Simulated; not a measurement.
# Mg2ZnSe2S: a trial structure relaxed, part 3 of 3

Aim: relax a trial structure of Mg2ZnSe2S and see where it ends.

DFT PBE, scalar-relativistic, plane waves, PAW. The steps go on from the part before.

## Step 4: Relaxation on the finer mesh

The end of the coarse run is made exact in the group found at a tolerance of 0.06 Å and reduced to its primitive cell.

input.yaml reads:

```yaml
crystal:
  lattice:
    - [5.065706826, 0.0, 0.0]
    - [0.0, 5.065706826, 0.0]
    - [0.0, 0.0, 8.2894660227]
  atoms:
    - { symbol: Mg, position: [0.0, 0.0, 0.6705758833] }
    - { symbol: Mg, position: [0.0, 0.0, 0.3294241167] }
    - { symbol: Zn, position: [0.0, 0.0, 0.0] }
    - { symbol: Se, position: [0.5, 0.0, 0.5] }
    - { symbol: Se, position: [0.0, 0.5, 0.5] }
    - { symbol: S, position: [0.5, 0.5, 0.5] }
basis:
  ecutwfc: 420
kpoints:
  mp_grid: { grid: [8, 8, 6] }
hamiltonian:
  xc: pbe
scf:
  occupations: { method: gaussian, width: 0.1 }
output:
  forces: true
  stress: true
  eigenvalues: true
relax:
  adjacent_minimum: "off"
  f_tol: 0.01
  max_steps: 80
  cell: { stress_tol: 0.05 }
```

Started as:

```
> dft run input.yaml --threads 1 --pin off --max-ram 2560MiB --backend cpu --events-out ev --progress --plain --runs-dir out
```

Log:

```text
Warning: RAYON_NUM_THREADS=1 ignored (pool sized by the plan → 1); use --threads N
[... 11 set-up lines as earlier in the session ...]
Crystal: 6 atoms, lattice volume = 212.719 Å³
Basis set: ecut = 420 eV, 4207 PW (Γ), exchange–correlation on 72×72×120 points (8 copies of the dense FFT grid, shifted against one another)
Bands: 42, of which v1, the nominal top of the filled ones, is band 35 counted from 1 (34 counted from 0)
Symmetry: 16 space group operations
Space group: P4/mmm (ITA 123), of the structure as read, at distance tolerance 6.0e-5 Å
k-points: 60 of 384
[... 12 set-up lines as earlier in the session ...]
SCF iter   1: F=—  HF=-19006.925848 eV  |F-HF|=—  |Δ(HF+E_count)|=         —  Δρ=4.73e-3  dr2=9.05e-2  ethr=1.77e-3  ⟨swp⟩=8.6  Hψ=10892  notcnv=0
preconditioner: auto → LDOS  [metal: Δε(μ)=0.005 eV  Ē_g=8.548 eV  σ=0.100 eV  W_gap=0.03  n_scr=36 (ndim 8)  ℏωp=14.8 eV  f_vac=0.315  D(μ)=2.66/eV (n_scr^D=14)  β→1.0]
SCF iter   2: F=—  HF=-19006.907396 eV  |F-HF|=—  |Δ(HF+E_count)|=   1.85e-2  Δρ=2.15e-3  dr2=1.14e-2  ethr=1.29e-4  ⟨swp⟩=2.0  Hψ=4337  notcnv=0  defer=101
SCF iter   3: F=—  HF=-19006.904930 eV  |F-HF|=—  |Δ(HF+E_count)|=   2.47e-3  Δρ=7.66e-4  dr2=3.16e-3  ethr=1.64e-5  ⟨swp⟩=2.0  Hψ=3443  notcnv=0  defer=101
SCF iter   4: F=—  HF=-19006.904941 eV  |F-HF|=—  |Δ(HF+E_count)|=   1.04e-5  Δρ=8.20e-4  dr2=9.76e-4  ethr=4.51e-6  ⟨swp⟩=2.0  Hψ=3195  notcnv=0  defer=101
SCF iter   5: F=—  HF=-19006.904571 eV  |F-HF|=—  |Δ(HF+E_count)|=   3.69e-4  Δρ=2.13e-4  dr2=1.25e-4  ethr=1.39e-6  ⟨swp⟩=2.0  Hψ=3218  notcnv=0  defer=101
SCF iter   6: F=—  HF=-19006.904563 eV  |F-HF|=—  |Δ(HF+E_count)|=   8.64e-6  Δρ=9.22e-5  dr2=3.14e-5  ethr=1.79e-7  ⟨swp⟩=2.0  Hψ=3028  notcnv=0  defer=101
SCF iter   7: F=—  HF=-19006.904646 eV  |F-HF|=—  |Δ(HF+E_count)|=   8.28e-5  Δρ=3.83e-5  dr2=4.85e-6  ethr=4.49e-8  ⟨swp⟩=2.0  Hψ=3247  notcnv=0  defer=100
SCF iter   8: F=—  HF=-19006.904645 eV  |F-HF|=—  |Δ(HF+E_count)|=   3.74e-7  Δρ=1.03e-5  dr2=3.16e-7  ethr=6.93e-9  ⟨swp⟩=2.0  Hψ=4412  notcnv=0  defer=100
SCF iter   9: F=-19006.904645 eV  HF=-19006.904645 eV  |F-HF|=2.23e-8  |Δ(HF+E_count)|=   6.11e-8  Δρ=2.85e-6  dr2=4.53e-8  ethr=1.43e-10  ⟨swp⟩=10.8  Hψ=11331  notcnv=0
SCF 1 converged in 9 iterations: F = -19006.904645 eV  dr2 = 4.53e-8
relax step   1: F+E_penalty+E_count = -19006.90464528 eV  Δ(F+E_penalty+E_count) = +0.000e0 eV  max|allowed force component| = 4.310e-1 eV/Å  Δτ_max = 0.0000 Å  P = -0.184 GPa  Ω = 212.719 Å³  (9 SCF iters, dr2 threshold 1.00e-7 eV, accepted)
Crystal: 6 atoms, lattice volume = 211.817 Å³
Basis set: ecut = 420 eV, 4161 PW (Γ), exchange–correlation on 72×72×120 points (8 copies of the dense FFT grid, shifted against one another)
[... 2 set-up lines as earlier in the session ...]
iter 1 solved again at ethr=9.51e-5 eV; its pass at ethr=3.10e-3 eV (dr2=6.65e-2 eV) is discarded
SCF iter   1: F=—  HF=-19006.961602 eV  |F-HF|=—  |Δ(HF+E_count)|=         —  Δρ=4.38e-3  dr2=6.66e-2  ethr=9.51e-5  ⟨swp⟩=1.1  Hψ=12618  notcnv=0
preconditioner: auto → LDOS  [metal: Δε(μ)=0.024 eV  Ē_g=8.629 eV  σ=0.100 eV  W_gap=0.13  n_scr=38 (ndim 8)  ℏωp=14.9 eV  f_vac=0.309  D(μ)=2.34/eV (n_scr^D=6)  β→1.0]
SCF iter   2: F=—  HF=-19006.947729 eV  |F-HF|=—  |Δ(HF+E_count)|=   1.39e-2  Δρ=1.56e-3  dr2=1.02e-2  ethr=9.51e-5  ⟨swp⟩=2.2  Hψ=4309  notcnv=0
SCF iter   3: F=—  HF=-19006.944933 eV  |F-HF|=—  |Δ(HF+E_count)|=   2.80e-3  Δρ=4.47e-4  dr2=1.77e-3  ethr=1.45e-5  ⟨swp⟩=2.1  Hψ=4276  notcnv=0  defer=10
SCF iter   4: F=—  HF=-19006.944647 eV  |F-HF|=—  |Δ(HF+E_count)|=   2.86e-4  Δρ=2.57e-4  dr2=3.84e-4  ethr=2.53e-6  ⟨swp⟩=2.0  Hψ=4410  notcnv=0  defer=10
SCF iter   5: F=—  HF=-19006.944631 eV  |F-HF|=—  |Δ(HF+E_count)|=   1.55e-5  Δρ=7.37e-5  dr2=1.61e-5  ethr=5.49e-7  ⟨swp⟩=2.0  Hψ=4436  notcnv=0  defer=10
SCF iter   6: F=—  HF=-19006.944633 eV  |F-HF|=—  |Δ(HF+E_count)|=   1.90e-6  Δρ=3.44e-5  dr2=2.41e-6  ethr=2.30e-8  ⟨swp⟩=2.9  Hψ=4401  notcnv=0  defer=10
SCF iter   7: F=—  HF=-19006.944635 eV  |F-HF|=—  |Δ(HF+E_count)|=   1.76e-6  Δρ=2.87e-5  dr2=1.46e-6  ethr=8.57e-10  ⟨swp⟩=9.6  Hψ=11293  notcnv=0
SCF iter   8: F=-19006.944634 eV  HF=-19006.944634 eV  |F-HF|=9.87e-8  |Δ(HF+E_count)|=   5.24e-7  Δρ=1.17e-5  dr2=1.79e-7  ethr=8.57e-10  ⟨swp⟩=3.8  Hψ=9301  notcnv=0
SCF 2 converged in 8 iterations: F = -19006.944634 eV  dr2 = 1.79e-7
relax step   2: F+E_penalty+E_count = -19006.94463426 eV  Δ(F+E_penalty+E_count) = -3.999e-2 eV  max|allowed force component| = 9.511e-2 eV/Å  Δτ_max = 0.0704 Å  P = -0.112 GPa  Ω = 211.817 Å³  energy of the carried Pulay correction = +4.508e-5 eV  (8 SCF iters, dr2 threshold 6.00e-7 eV, accepted)
Crystal: 6 atoms, lattice volume = 211.224 Å³
iter 1 solved again at ethr=8.98e-7 eV; its pass at ethr=3.10e-3 eV (dr2=6.29e-4 eV) is discarded
SCF iter   1: F=—  HF=-19006.946078 eV  |F-HF|=—  |Δ(HF+E_count)|=         —  Δρ=6.01e-4  dr2=6.47e-4  ethr=8.98e-7  ⟨swp⟩=2.6  Hψ=11188  notcnv=0
preconditioner: auto → LDOS  [metal: Δε(μ)=0.027 eV  Ē_g=8.622 eV  σ=0.100 eV  W_gap=0.15  n_scr=38 (ndim 8)  ℏωp=14.9 eV  f_vac=0.311  D(μ)=2.94/eV (n_scr^D=16)  β→1.0]
SCF iter   2: F=—  HF=-19006.945975 eV  |F-HF|=—  |Δ(HF+E_count)|=   1.03e-4  Δρ=2.43e-4  dr2=2.04e-4  ethr=8.98e-7  ⟨swp⟩=2.0  Hψ=3913  notcnv=0
SCF iter   3: F=—  HF=-19006.946004 eV  |F-HF|=—  |Δ(HF+E_count)|=   2.90e-5  Δρ=1.15e-4  dr2=1.43e-5  ethr=2.91e-7  ⟨swp⟩=2.0  Hψ=3911  notcnv=0
SCF iter   4: F=—  HF=-19006.945999 eV  |F-HF|=—  |Δ(HF+E_count)|=   4.52e-6  Δρ=5.46e-5  dr2=6.29e-6  ethr=2.04e-8  ⟨swp⟩=2.0  Hψ=4222  notcnv=0
SCF iter   5: F=—  HF=-19006.945998 eV  |F-HF|=—  |Δ(HF+E_count)|=   1.56e-6  Δρ=2.44e-5  dr2=1.73e-6  ethr=8.98e-9  ⟨swp⟩=2.0  Hψ=2975  notcnv=0
SCF iter   6: F=-19006.945997 eV  HF=-19006.945998 eV  |F-HF|=2.16e-7  |Δ(HF+E_count)|=   2.58e-7  Δρ=8.92e-6  dr2=2.27e-7  ethr=8.08e-10  ⟨swp⟩=6.2  Hψ=10315  notcnv=0
SCF 3 converged in 6 iterations: F = -19006.945997 eV  dr2 = 2.27e-7
relax step   3: F+E_penalty+E_count = -19006.94599737 eV  Δ(F+E_penalty+E_count) = -1.363e-3 eV  max|allowed force component| = 1.336e-2 eV/Å  Δτ_max = 0.0103 Å  P = -0.017 GPa  Ω = 211.224 Å³  energy of the carried Pulay correction = +7.483e-5 eV  (6 SCF iters, dr2 threshold 5.65e-7 eV, accepted)
Crystal: 6 atoms, lattice volume = 211.115 Å³
iter 1 solved again at ethr=1.59e-8 eV; its pass at ethr=3.10e-3 eV (dr2=1.11e-5 eV) is discarded
SCF iter   1: F=—  HF=-19006.945960 eV  |F-HF|=—  |Δ(HF+E_count)|=         —  Δρ=8.57e-5  dr2=1.22e-5  ethr=1.59e-8  ⟨swp⟩=2.9  Hψ=11124  notcnv=0
preconditioner: auto → LDOS  [metal: Δε(μ)=0.031 eV  Ē_g=8.626 eV  σ=0.100 eV  W_gap=0.17  n_scr=38 (ndim 8)  ℏωp=14.9 eV  f_vac=0.311  D(μ)=2.93/eV (n_scr^D=16)  β→1.0]
SCF iter   2: F=—  HF=-19006.946044 eV  |F-HF|=—  |Δ(HF+E_count)|=   8.41e-5  Δρ=3.65e-5  dr2=4.12e-6  ethr=1.59e-8  ⟨swp⟩=2.0  Hψ=3914  notcnv=0
SCF iter   3: F=—  HF=-19006.946043 eV  |F-HF|=—  |Δ(HF+E_count)|=   1.33e-6  Δρ=2.08e-5  dr2=4.77e-7  ethr=5.88e-9  ⟨swp⟩=2.0  Hψ=3910  notcnv=0
SCF iter   4: F=—  HF=-19006.946043 eV  |F-HF|=—  |Δ(HF+E_count)|=   1.81e-7  Δρ=6.78e-6  dr2=9.24e-8  ethr=6.82e-10  ⟨swp⟩=2.0  Hψ=3338  notcnv=0
SCF iter   5: F=—  HF=-19006.946043 eV  |F-HF|=—  |Δ(HF+E_count)|=   1.37e-8  Δρ=2.43e-6  dr2=1.58e-8  ethr=1.32e-10  ⟨swp⟩=2.0  Hψ=3261  notcnv=0
SCF iter   6: F=-19006.946043 eV  HF=-19006.946043 eV  |F-HF|=1.11e-9  |Δ(HF+E_count)|=   4.55e-9  Δρ=8.59e-7  dr2=2.06e-9  ethr=1.59e-11  ⟨swp⟩=4.8  Hψ=8369  notcnv=0
SCF 4 converged in 6 iterations: F = -19006.946043 eV  dr2 = 2.06e-9
relax step   4: F+E_penalty+E_count = -19006.94604285 eV  Δ(F+E_penalty+E_count) = -4.549e-5 eV  max|allowed force component| = 1.022e-3 eV/Å  Δτ_max = 0.0014 Å  P = +0.005 GPa  Ω = 211.115 Å³  energy of the carried Pulay correction = +8.032e-5 eV  (6 SCF iters, dr2 threshold 1.12e-8 eV, accepted)
Initial wavefunctions: pseudopotential atomic-orbital guess (no wavefunctions were taken with the density)
iter 1 solved again at ethr=5.17e-7 eV; its pass at ethr=3.10e-3 eV (dr2=3.62e-4 eV) is discarded
SCF iter   1: F=—  HF=-19006.939303 eV  |F-HF|=—  |Δ(HF+E_count)|=         —  Δρ=2.07e-4  dr2=5.83e-6  ethr=5.17e-7  ⟨swp⟩=3.0  Hψ=16392  notcnv=0
preconditioner: auto → LDOS  [metal: Δε(μ)=0.030 eV  Ē_g=8.623 eV  σ=0.100 eV  W_gap=0.17  n_scr=38 (ndim 8)  ℏωp=14.9 eV  f_vac=0.310  D(μ)=2.94/eV (n_scr^D=16)  β→1.0]
SCF iter   2: F=—  HF=-19006.945949 eV  |F-HF|=—  |Δ(HF+E_count)|=   6.65e-3  Δρ=1.93e-5  dr2=2.82e-6  ethr=8.34e-9  ⟨swp⟩=3.5  Hψ=4526  notcnv=0
SCF iter   3: F=—  HF=-19006.945882 eV  |F-HF|=—  |Δ(HF+E_count)|=   6.70e-5  Δρ=1.58e-5  dr2=6.06e-7  ethr=4.03e-9  ⟨swp⟩=2.1  Hψ=3031  notcnv=0
SCF iter   4: F=—  HF=-19006.945948 eV  |F-HF|=—  |Δ(HF+E_count)|=   6.59e-5  Δρ=7.20e-6  dr2=6.93e-8  ethr=8.66e-10  ⟨swp⟩=2.4  Hψ=3413  notcnv=0
SCF iter   5: F=—  HF=-19006.945948 eV  |F-HF|=—  |Δ(HF+E_count)|=   2.54e-7  Δρ=4.68e-6  dr2=3.54e-8  ethr=9.90e-11  ⟨swp⟩=2.0  Hψ=3326  notcnv=0
SCF iter   6: F=—  HF=-19006.945949 eV  |F-HF|=—  |Δ(HF+E_count)|=   1.69e-6  Δρ=1.78e-6  dr2=8.97e-9  ethr=5.06e-11  ⟨swp⟩=2.0  Hψ=3292  notcnv=0
SCF iter   7: F=—  HF=-19006.945950 eV  |F-HF|=—  |Δ(HF+E_count)|=   2.20e-7  Δρ=5.81e-7  dr2=1.88e-9  ethr=1.28e-11  ⟨swp⟩=2.0  Hψ=3308  notcnv=0
SCF iter   8: F=—  HF=-19006.945950 eV  |F-HF|=—  |Δ(HF+E_count)|=   2.37e-8  Δρ=1.22e-7  dr2=9.32e-11  ethr=2.69e-12  ⟨swp⟩=2.0  Hψ=3366  notcnv=0
SCF iter   9: F=-19006.945950 eV  HF=-19006.945950 eV  |F-HF|=1.46e-11  |Δ(HF+E_count)|=  8.95e-10  Δρ=2.70e-8  dr2=3.18e-12  ethr=1.00e-12  ⟨swp⟩=6.1  Hψ=9307  notcnv=0
SCF 5 converged in 9 iterations: F = -19006.945950 eV  dr2 = 3.18e-12
relax step   5: F+E_penalty+E_count = -19006.94594966 eV  Δ(F+E_penalty+E_count) = +9.319e-5 eV  max|allowed force component| = 1.028e-3 eV/Å  Δτ_max = 0.0000 Å  P = +0.005 GPa  Ω = 211.115 Å³  stress off target by 1.20e-2 GPa  SCF on the basis re-selected at this cell (its energy is not comparable with the rows above)  (9 SCF iters)
basis re-selected at this cell: Δ(F+E_penalty+E_count) = +9.319e-5 eV, ΔP = -0.000 GPa vs the last step (what re-selecting the basis moved, of the pressure what is left beyond the Pulay correction that the steps carried, after the strain that the cell walked since its last selection, with what the two solves' SCF thresholds leave and, on support functions, any second-order correction that the steps lacked; it is no measure of the basis error at this ecutwfc). This SCF's stress stands 1.20e-2 GPa from its target on what of the cell is left free (relax.cell.stress_tol is 5.00e-2 GPa) and its largest allowed force component is 1.03e-3 eV/Å (relax.f_tol is 1.00e-2 eV/Å): within both
SCF converged after 9 iterations
Free energy (F): -19006.945950 eV
Harris-Foulkes:  -19006.945950 eV  (|F-HF|=1.46e-11)
Internal energy: -19006.931272 eV  (E = F + TS)
E sigma→0 (E₀):  -19006.938611 eV
Entropy (-TS):   -0.014678 eV (-2.446 meV/atom)
Fermi energy:    3.269842 eV
--- Per-component energies (eV) ---
  E_band       = -1764.543204
  E_kinetic    = 621.304849
  E_local      = -14608.251042  (includes V_loc(G=0)·N_el)
  E_nonlocal   = -357.358015
  E_hartree    = 6503.047662
  E_xc         = -497.201938
  E_vxc        = -405.537071  (∫ρ·V_xc dr)
  E_paw        = -6835.348583  (= ΣΔE_a)
  E_vpaw       = -20.795705  (= ΣTr[D̂ρ^β])
  E_aug_tail   = -0.001571  (compensation charges beyond the density's cutoff)
  E_ewald      = -3833.122635
  E_smearing   = -0.014678  (= −TS)
  E_closure    = 0.000000  (closes the sum)
  Σ components = -19006.945950   (vs F -19006.945950, Δ=0.00e0)
--- Forces (eV/Å), atoms counted from 1 ---
  atom   1  Mg     0.00000000     0.00000000    -0.00102757
  atom   2  Mg    -0.00000000    -0.00000000     0.00102757
  atom   3  Zn    -0.00000000     0.00000000     0.00000000
  atom   4  Se     0.00000000     0.00000000     0.00000000
  atom   5  Se    -0.00000000    -0.00000000     0.00000000
  atom   6  S     -0.00000000     0.00000000     0.00000000
  max |Σ_I F_I| component: 2.17e-19 eV/Å
--- Stress (GPa, compression-positive) ---
        0.000989      -0.000000       0.000000
       -0.000000       0.000989       0.000000
        0.000000       0.000000       0.012028
  P = ⅓ Tr σ = 0.0047 GPa (0.047 kbar)
--- Band table (eV; the first three rows and the last of 60) ---
  k-point 0: bands = ["-73.1715", "-73.1702", "-44.9971", "-44.9960", "-44.9523", "-44.9499", "-44.9230", "-44.9230", "-44.7668", "-44.7668", "-44.7646", "-44.7638", "-39.9366", "-39.9366", "-39.9349", "-39.9349", "-39.9174", "-39.9001", "-12.2307", "-9.4110", "-7.1505", "-3.6782", "-3.6713", "-3.6682", "-3.6196", "-3.6196", "-3.5498", "-3.5498", "-1.6375", "-0.5443", "0.6049", "0.6049", "1.2834", "2.2595", "3.1794", "3.8643", "6.2472", "6.2472", "6.2921", "6.5542", "6.5542", "7.3074"]
  k-point 1: bands = ["-73.1715", "-73.1702", "-44.9971", "-44.9960", "-44.9523", "-44.9499", "-44.9230", "-44.9230", "-44.7668", "-44.7668", "-44.7646", "-44.7638", "-39.9366", "-39.9366", "-39.9349", "-39.9349", "-39.9174", "-39.9001", "-12.2307", "-9.4110", "-7.1503", "-3.6782", "-3.6725", "-3.6682", "-3.6209", "-3.6209", "-3.5484", "-3.5484", "-1.6820", "-0.4357", "0.6054", "0.6054", "1.2828", "2.1910", "2.9955", "3.9880", "5.9826", "5.9826", "6.5222", "6.9495", "6.9495", "7.3080"]
  k-point 2: bands = ["-73.1715", "-73.1702", "-44.9971", "-44.9960", "-44.9523", "-44.9499", "-44.9230", "-44.9230", "-44.7668", "-44.7668", "-44.7646", "-44.7638", "-39.9366", "-39.9366", "-39.9349", "-39.9349", "-39.9173", "-39.9001", "-12.2306", "-9.4110", "-7.1501", "-3.6782", "-3.6748", "-3.6682", "-3.6234", "-3.6234", "-3.5457", "-3.5457", "-1.7563", "-0.2131", "0.6065", "0.6065", "1.2814", "1.9919", "2.7917", "4.1214", "5.7513", "5.7513", "7.1161", "7.3092", "7.5418", "7.5418"]
  k-point 59: bands = ["-73.1715", "-73.1702", "-44.9965", "-44.9965", "-44.9511", "-44.9511", "-44.9232", "-44.9228", "-44.7670", "-44.7666", "-44.7642", "-44.7642", "-39.9366", "-39.9366", "-39.9349", "-39.9349", "-39.9174", "-39.9001", "-10.3490", "-10.2648", "-10.2648", "-3.6739", "-3.6699", "-3.6645", "-3.6229", "-3.6229", "-2.9994", "-0.0384", "0.2873", "0.2873", "0.6854", "1.4738", "1.4820", "1.4820", "2.2425", "2.5453", "3.4312", "4.6805", "4.9930", "4.9930", "6.4107", "6.4107"]
--- Relaxed structure (4 steps of the walk, 4 accepted, 1 SCFs on fresh bases) ---
  F+E_penalty+E_count = -19006.94594966 eV   max|allowed force component| = 1.028e-3 eV/Å   (the final SCF, on the basis selected at the relaxed cell)
  cell:  # Å, volume = 211.1147 Å³
    - [5.010184090355995, 2.8601119528010598e-34, -1.021468554571807e-33]
    - [2.8601119528010598e-34, 5.010184090355995, -8.069601581117276e-34]
    - [-1.671519724141942e-33, -1.3205005820721344e-33, 8.410294479016322]
  atoms:
    - { symbol: Mg, position: [-1.1595544521695998e-33, 1.8045710201735005e-35, 0.6776584783713993] }
    - { symbol: Mg, position: [-1.0740117525283537e-33, 1.8045710201734962e-35, 0.3223415216286009] }
    - { symbol: Zn, position: [-2.3835293051663063e-33, -2.7830460911205464e-36, -3.051831158008474e-20] }
    - { symbol: Se, position: [0.5, -2.6902263215445145e-36, 0.5] }
    - { symbol: Se, position: [1.5491306275512893e-33, 0.5, 0.5] }
    - { symbol: S, position: [0.5, 0.5, 0.5] }
```

Run time: 5.5 min. Hardware: 1 thread of Intel Xeon at 2.50GHz (Skylake/Cascade Lake), shared host; peak memory 0.74 GiB.

Relaxation path:

```
step  E - E(step 1) (eV/cell)  largest force component (eV/Å)  pressure (GPa)  volume (Å³)
   1                   0.0000                          0.4310           -0.18       212.72
   2                  -0.0400                          0.0951           -0.11       211.82
   3                  -0.0414                          0.0134           -0.02       211.22
   4                  -0.0414                          0.0010            0.00       211.11
   5                  -0.0413                          0.0010            0.00       211.11
```

Step 1 is the start. Step 5 repeats the geometry before it on a plane-wave basis chosen anew for that cell, so its energy need not be comparable with the rows above.

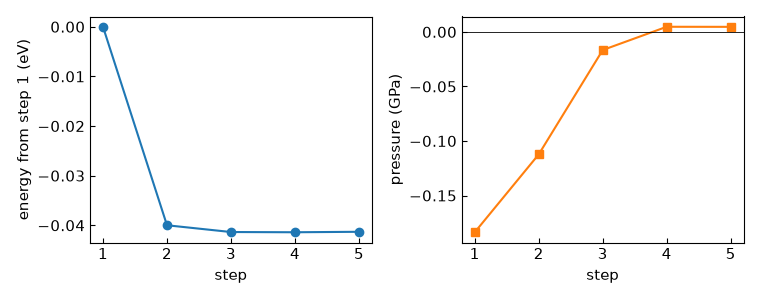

Energy and pressure along the relaxation.

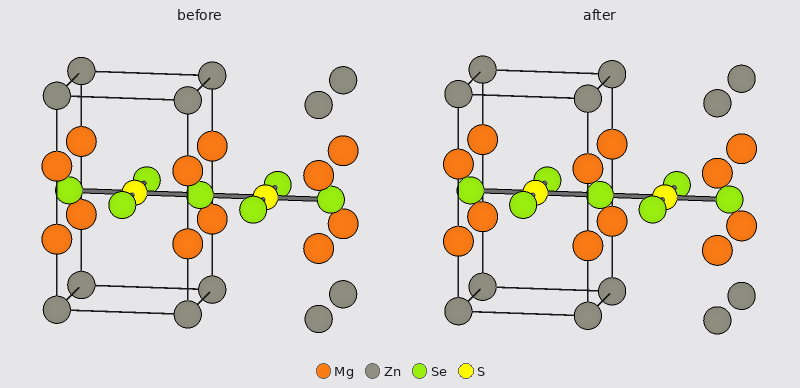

Before and after, at one scale.

|  | before | after | change |
| --- | --- | --- | --- |
| a (Å) | 5.066 | 5.010 | -1.1 % |
| b (Å) | 5.066 | 5.010 | -1.1 % |
| c (Å) | 8.289 | 8.410 | +1.5 % |
| volume (Å³/atom) | 35.45 | 35.19 | -0.8 % |
| shortest distance (Å) | 2.533 | 2.505 | -1.1 % |
| space group (0.01 Å) | P4/mmm | P4/mmm | same |

The run keeps the 16 symmetry operations of the start, so it could not have lowered the symmetry.

## Step 5: Changed: n_extra_bands 16, dr2_threshold 1.0e-11

input.yaml reads:

```yaml
crystal:
  lattice:
    - [5.0101840904, 0.0, 0.0]
    - [0.0, 5.0101840904, 0.0]
    - [0.0, 0.0, 8.410294479]
  atoms:
    - { symbol: Mg, position: [0.0, 0.0, 0.6776584784] }
    - { symbol: Mg, position: [0.0, 0.0, 0.3223415216] }
    - { symbol: Zn, position: [0.0, 0.0, 0.0] }
    - { symbol: Se, position: [0.5, 0.0, 0.5] }
    - { symbol: Se, position: [0.0, 0.5, 0.5] }
    - { symbol: S, position: [0.5, 0.5, 0.5] }
basis:
  ecutwfc: 420
kpoints:
  mp_grid: { grid: [8, 8, 6] }
hamiltonian:
  xc: pbe
scf:
  occupations: { method: gaussian, width: 0.1 }
  n_extra_bands: 16
  convergence: { dr2_threshold: 1.0e-11 }
output:
  forces: true
  eigenvalues: true
  stress: true
```

Started as:

```
> dft run input.yaml --threads 1 --pin off --max-ram 2560MiB --backend cpu --events-out ev --progress --plain --runs-dir out
```

Log, cut to the lines that bear on the results:

```text
Warning: RAYON_NUM_THREADS=1 ignored (pool sized by the plan → 1); use --threads N
scf.n_extra_bands = 16 over 35 filled bands (N_el = 70.0): the run solves 51 bands
[...]
[... 4 set-up lines as earlier in the session ...]
[...]
  atom   3  Zn     0.00000000    -0.00000000     0.00000000
  atom   4  Se    -0.00000000    -0.00000000     0.00000000
  atom   5  Se    -0.00000000    -0.00000000     0.00000000
  atom   6  S     -0.00000000    -0.00000000     0.00000000
[...]
--- Stress (GPa, compression-positive) ---
        0.000990       0.000000       0.000000
        0.000000       0.000990       0.000000
        0.000000       0.000000       0.012028
  P = ⅓ Tr σ = 0.0047 GPa (0.047 kbar)
--- Band table (eV; the first three rows and the last of 60) ---
[...]
```

Run time: 85 s. Hardware: 1 thread of Intel Xeon at 2.50GHz (Skylake/Cascade Lake), shared host; peak memory 0.77 GiB.

```csv
run,ending,energy change,pressure (GPa),gap (eV),force (eV/Å),cycles,time
step 4,converged,0,0.0,0.00,0.00,-,5.5 min
variant,converged,0.0 meV/atom,0.0,0.00,0.00,13,85 s
```

With the changed band count and convergence setting the energy agrees within 0.5 meV/atom.

## Step 6: Results

What follows sums up all 3 parts. Changes of volume or cell count from the first structure of part 1.

| quantity | value |
| --- | --- |
| symmetry at the end (tolerance 0.05 Å) | space group P4/mmm (No. 123) |
| conventional cell | a = 5.010 Å, b = 5.010 Å, c = 8.410 Å, α = 90.00°, β = 90.00°, γ = 90.00° |
| volume | 35.19 Å³/atom |
| energy over the elements | -0.01 eV/atom |
| gap on the mesh | none (metal) |

In words: The symmetry goes from space group P4mm (No. 99) to space group P4/mmm (No. 123), and the volume per atom grows by 36.8 % from the first guess. The formation energy of this structure is too near zero to say whether it is bound against the elements. No finished test with a distortion of lower symmetry is shown, so the end may be a saddle point. Spin polarisation is off in the runs that give these values; a magnetic solution could lie lower. Where forces pass 15 eV/Å atoms stand far too close, the PAW spheres overlap strongly and those numbers are rough.
